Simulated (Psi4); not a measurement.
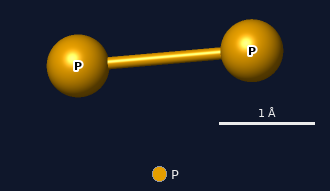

Figure 1. The starting structure (ball-and-stick view, seen at a tilt). Bond lengths as drawn: P–P 1.86 Å.

**Geometry relaxation, with input and output: P$_{2}$ (charge +1) (part 1 of 2)**

- system: P$_{2}$ (diphosphorus), charge +1, multiplicity 2
- method: HF/def2-SVP, UHF (Psi4 1.11)

The geometry was optimised with hf/def2-SVP.

**The program's output**
```
Psi4 1.11 release

gradient() will perform analytic gradient computation.

   => Loading Basis Set <=

    Name: DEF2-SVP
    Role: ORBITAL
    Keyword: BASIS

         ---------------------------------------------------------
                                   SCF
                              UHF Reference
                        1 Threads,   1525 MiB Core
         ---------------------------------------------------------

  ==> Geometry <==

    Molecular point group: c1
    Full point group: D_inf_h

    Geometry (in Bohr), charge = 1, multiplicity = 2:

       Center              X                  Y                   Z               Mass
    ------------   -----------------  -----------------  -----------------  -----------------
         P            0.000000000000     0.000000000000    -1.754079695000    30.973761998420
         P            0.000000000000     0.000000000000     1.754079695000    30.973761998420

  Running in c1 symmetry.

  Rotational constants: A = ************  B =      0.31584  C =      0.31584 [cm^-1]
  Rotational constants: A = ************  B =   9468.74321  C =   9468.74321 [MHz]
  Nuclear repulsion =   64.136196502747850

  Charge       = 1
  Multiplicity = 2
  Electrons    = 29
  Nalpha       = 15
  Nbeta        = 14

  ==> Algorithm <==

  SCF Algorithm Type is DF.
  DIIS enabled.
  MOM disabled.
  Fractional occupation disabled.
  Guess Type is SAD.
  Energy threshold   = 1.00e-08
  Density threshold  = 1.00e-08
  Integral threshold = 1.00e-12

  ==> Primary Basis <==

  Basis Set: DEF2-SVP
    Blend: DEF2-SVP
    Number of shells: 16
    Number of basis functions: 36
    Number of Cartesian functions: 38
    Spherical Harmonics?: true
    Max angular momentum: 2

   => Loading Basis Set <=

    Name: (DEF2-SVP AUX)
    Role: JKFIT
    Keyword: DF_BASIS_SCF

  ==> Integral Setup <==

  DFHelper Memory: AOs need 0.003 GiB; user supplied 1.118 GiB.
  SCF_SUBTYPE=INCORE selected. In-core MEM_DF algorithm will be used.
  Using in-core AOs.

  ==> MemDFJK: Density-Fitted J/K Matrices <==

    J tasked:                   Yes
    K tasked:                   Yes
    wK tasked:                   No
    Memory [MiB]:              1144
    Algorithm:                 Core
    Schwarz Cutoff:           1E-12
    Mask sparsity (%):       0.1543
    Fitting Condition:        1E-10

   => Auxiliary Basis Set <=

  Basis Set: (DEF2-SVP AUX)
    Blend: DEF2-UNIVERSAL-JKFIT
    Number of shells: 76
    Number of basis functions: 256
    Number of Cartesian functions: 310
    Spherical Harmonics?: true
    Max angular momentum: 4

  Minimum eigenvalue in the overlap matrix is 1.4374764865E-02.
  Reciprocal condition number of the overlap matrix is 4.2990571018E-03.
    Using symmetric orthogonalization.

  ==> Pre-Iterations <==

  SCF Guess: Superposition of Atomic Densities via on-the-fly atomic UHF (no occupation information).

   -------------------------
    Irrep   Nso     Nmo
   -------------------------
     A         36      36
   -------------------------
    Total      36      36
   -------------------------

  ==> Iterations <==

                           Total Energy        Delta E     RMS |[F,P]|

   @DF-UHF iter SAD:  -680.71165935811871   -6.80712e+02   0.00000e+00
   @DF-UHF iter   1:  -680.83864511558102   -1.26986e-01   4.33440e-03 DIIS/ADIIS
   @DF-UHF iter   2:  -680.86711808191444   -2.84730e-02   1.50169e-03 DIIS/ADIIS
   @DF-UHF iter   3:  -680.87129695409931   -4.17887e-03   5.33245e-04 DIIS/ADIIS
   @DF-UHF iter   4:  -680.87183807654890   -5.41122e-04   1.43928e-04 DIIS/ADIIS
   @DF-UHF iter   5:  -680.87187991117469   -4.18346e-05   3.27317e-05 DIIS
   @DF-UHF iter   6:  -680.87188223221517   -2.32104e-06   8.92872e-06 DIIS
   @DF-UHF iter   7:  -680.87188244688480   -2.14670e-07   2.80809e-06 DIIS
   @DF-UHF iter   8:  -680.87188247075528   -2.38705e-08   5.39415e-07 DIIS
   @DF-UHF iter   9:  -680.87188247154302   -7.87736e-10   7.98775e-08 DIIS
   @DF-UHF iter  10:  -680.87188247155780   -1.47793e-11   1.40009e-08 DIIS
   @DF-UHF iter  11:  -680.87188247155791   -1.13687e-13   1.80706e-09 DIIS
  Energy and wave function converged.

  ==> Post-Iterations <==

   @Spin Contamination Metric:   3.130781915E-02
   @S^2 Expected:                7.500000000E-01
   @S^2 Observed:                7.813078191E-01
   @S   Expected:                5.000000000E-01
   @S   Observed:                5.000000000E-01

    Orbital Energies [Eh]
    ---------------------

    Alpha Occupied:

       1A    -80.262355     2A    -80.262173     3A     -7.832739
       4A     -7.831880     5A     -5.739622     6A     -5.736700
       7A     -5.724656     8A     -5.724656     9A     -5.724334
      10A     -5.724334    11A     -1.227979    12A     -0.916920
      13A     -0.741476    14A     -0.649947    15A     -0.649947

    Alpha Virtual:

      16A     -0.233920    17A     -0.233920    18A     -0.016994
      19A      0.070594    20A      0.213090    21A      0.272071
      22A      0.281673    23A      0.281673    24A      0.421404
      25A      0.421404    26A      0.494424    27A      0.494424
      28A      0.539491    29A      0.539491    30A      0.576499
      31A      0.576499    32A      0.612449    33A      0.772792
      34A      0.825347    35A      0.825347    36A      1.230169

    Beta Occupied:

       1A    -80.257565     2A    -80.257380     3A     -7.827481
       4A     -7.826845     5A     -5.722174     6A     -5.722174
       7A     -5.721906     8A     -5.721906     9A     -5.715552
      10A     -5.712791    11A     -1.162819    12A     -0.802638
      13A     -0.645691    14A     -0.645691

    Beta Virtual:

      15A     -0.344541    16A     -0.216462    17A     -0.216462
      18A      0.034424    19A      0.102251    20A      0.235344
      21A      0.326187    22A      0.330465    23A      0.330465
      24A      0.424489    25A      0.424489    26A      0.510467
      27A      0.510467    28A      0.542194    29A      0.542194
      30A      0.579389    31A      0.579389    32A      0.656931
      33A      0.814080    34A      0.858174    35A      0.858174
      36A      1.267504

    Final Occupation by Irrep:
              A
    DOCC [    14 ]
    SOCC [     1 ]
    NA   [    15 ]
    NB   [    14 ]

  @DF-UHF Final Energy:  -680.87188247155791

   => Energetics <=

    Nuclear Repulsion Energy =             64.1361965027478504
    One-Electron Energy =               -1061.5238278483502654
    Two-Electron Energy =                 316.5157488740444478
    Total Energy =                       -680.8718824715579103

  UHF NO Occupations:
  HONO-2 :   13  A 1.9977999
  HONO-1 :   14  A 1.9866559
  HONO-0 :   15  A 1.0000000
  LUNO+0 :   16  A 0.0133441
  LUNO+1 :   17  A 0.0022001
  LUNO+2 :   18  A 0.0000996
  LUNO+3 :   19  A 0.0000996

Computation Completed

Properties will be evaluated at   0.000000,   0.000000,   0.000000 [a0]

Properties computed using the SCF density matrix

 Multipole Moments:

 ------------------------------------------------------------------------------------
     Multipole            Electronic (a.u.)      Nuclear  (a.u.)        Total (a.u.)
 ------------------------------------------------------------------------------------

 L = 1.  Multiply by 2.5417464519 to convert [e a0] to [Debye]
 Dipole X            :         -0.0000000            0.0000000           -0.0000000
 Dipole Y            :          0.0000000            0.0000000            0.0000000
 Dipole Z            :          0.0000000            0.0000000            0.0000000
 Magnitude           :                                                    0.0000000

 ------------------------------------------------------------------------------------

	total time  =          0 seconds =       0.00 minutes

         ------------------------------------------------------------
                                   SCF GRAD
         ------------------------------------------------------------

  ==> Geometry <==

    Molecular point group: c1
    Full point group: D_inf_h

    Geometry (in Bohr), charge = 1, multiplicity = 2:

       Center              X                  Y                   Z               Mass
    ------------   -----------------  -----------------  -----------------  -----------------
         P            0.000000000000     0.000000000000    -1.754079695000    30.973761998420
         P            0.000000000000     0.000000000000     1.754079695000    30.973761998420

  Nuclear repulsion =   64.136196502747850

  ==> Basis Set <==

  Basis Set: DEF2-SVP
    Blend: DEF2-SVP
    Number of shells: 16
    Number of basis functions: 36
    Number of Cartesian functions: 38
    Spherical Harmonics?: true
    Max angular momentum: 2

  ==> DFJKGrad: Density-Fitted SCF Gradients <==

    Gradient:                    1
    J tasked:                  Yes
    K tasked:                  Yes
    wK tasked:                  No
    Integrals threads:           1
    Memory [MiB]:             1144
    Schwarz Cutoff:          1E-12
    Fitting Condition:       1E-10

   => Auxiliary Basis Set <=

  Basis Set: (DEF2-SVP AUX)
    Blend: DEF2-UNIVERSAL-JKFIT
    Number of shells: 76
    Number of basis functions: 256
    Number of Cartesian functions: 310
    Spherical Harmonics?: true
    Max angular momentum: 4

  -Total Gradient:
     Atom            X                  Y                   Z
    ------   -----------------  -----------------  -----------------
       1        0.000000000000    -0.000000000000     0.005311702908
       2       -0.000000000000     0.000000000000    -0.005311702909

	total time  =          0 seconds =       0.00 minutes

    			-----------------------------------------

    			 OPTKING 3.0: for geometry optimizations

    			        with contributions from

    			-----------------------------------------

	                            ===> Fragment 1 <==

	 Z (Atomic Numbers)          Masses                          Geom
	      15.000000            30.973762          0.00000000  0.00000000 -1.75407969
	      15.000000            30.973762          0.00000000  0.00000000  1.75407969

	 - Coordinate -           - BOHR/RAD -       - ANG/DEG -
	 R(1,2)           =         3.508159           1.856438

	        --- Internal Coordinate Step in ANG or DEG, aJ/ANG or AJ/DEG ---
	-------------------------------------------------------------------------------
	           Coordinate      Previous         Force          Change          New
	           ----------      --------        ------          ------        ------
	               R(1,2)       1.85644        0.04376        0.00484       1.86128
	-------------------------------------------------------------------------------

	                                 ==> Convergence Check <==

	Measures of convergence in internal coordinates in au.

	Criteria marked as inactive (o), active & met (*), and active & unmet ( ).

	----------------------------------------------------------------------------------------------~
	   Step    Total Energy     Delta E     Max Force     RMS Force      Max Disp      RMS Disp   ~
	----------------------------------------------------------------------------------------------~
	  Convergence Criteria     1.00e-06 *    3.00e-04 *             o    1.20e-03 *             o~
	----------------------------------------------------------------------------------------------~
	     1    -680.87188247   -6.81e+02      5.31e-03      5.31e-03 o    9.15e-03      9.15e-03 o  ~
	----------------------------------------------------------------------------------------------

Next Geometry in Ang
	Fragment 1 (Ang)

	    P   0.0000000000   0.0000000000  -0.9306397570
	    P   0.0000000000   0.0000000000   0.9306397570

    Structure for next step:
    Molecular point group: c1
    Full point group: D_inf_h

    Geometry (in Bohr), charge = 1, multiplicity = 2:

    P            0.000000000000     0.000000000000    -1.758654262222
    P            0.000000000000     0.000000000000     1.758654262222

gradient() will perform analytic gradient computation.

  ==> Geometry <==

    Molecular point group: c1
    Full point group: D_inf_h

    Geometry (in Bohr), charge = 1, multiplicity = 2:

       Center              X                  Y                   Z               Mass
    ------------   -----------------  -----------------  -----------------  -----------------
         P            0.000000000000     0.000000000000    -1.758654262222    30.973761998420
         P            0.000000000000     0.000000000000     1.758654262222    30.973761998420

  Running in c1 symmetry.

  Rotational constants: A = ************  B =      0.31420  C =      0.31420 [cm^-1]
  Rotational constants: A = ************  B =   9419.54756  C =   9419.54756 [MHz]
  Nuclear repulsion =   63.969367041954101

  Charge       = 1
  Multiplicity = 2
  Electrons    = 29
  Nalpha       = 15
  Nbeta        = 14

  ==> Algorithm <==

  SCF Algorithm Type is DF.
  DIIS enabled.
  MOM disabled.
  Fractional occupation disabled.
  Guess Type is READ.
  Energy threshold   = 1.00e-08
  Density threshold  = 1.00e-08
  Integral threshold = 1.00e-12

   => Loading Basis Set <=

    Name: DEF2-SVP
    Role: ORBITAL
    Keyword: BASIS

  Reading orbitals from file scr/job.mol.9627.180.npy, no projection.

   => Auxiliary Basis Set <=

  Basis Set: (DEF2-SVP AUX)
    Blend: DEF2-UNIVERSAL-JKFIT
    Number of shells: 76
    Number of basis functions: 256
    Number of Cartesian functions: 310
    Spherical Harmonics?: true
    Max angular momentum: 4

  Minimum eigenvalue in the overlap matrix is 1.4531690890E-02.
  Reciprocal condition number of the overlap matrix is 4.3515583887E-03.
    Using symmetric orthogonalization.

  ==> Pre-Iterations <==

  SCF Guess: Orbitals guess was supplied from a previous computation.

   -------------------------------------------------------
    Irrep   Nso     Nmo     Nalpha   Nbeta   Ndocc  Nsocc
   -------------------------------------------------------
     A         36      36      15      14      14       1
   -------------------------------------------------------
    Total      36      36      15      14      14       1
   -------------------------------------------------------

  ==> Iterations <==

                           Total Energy        Delta E     RMS |[F,P]|
```

The Psi4 run behind this (2 atoms in its input) took 2.2 s on one thread of Intel Xeon 6975P-C (Granite Rapids). Launch command: `psi4 job.dat job.out -n 1`. The host was shared with other jobs.
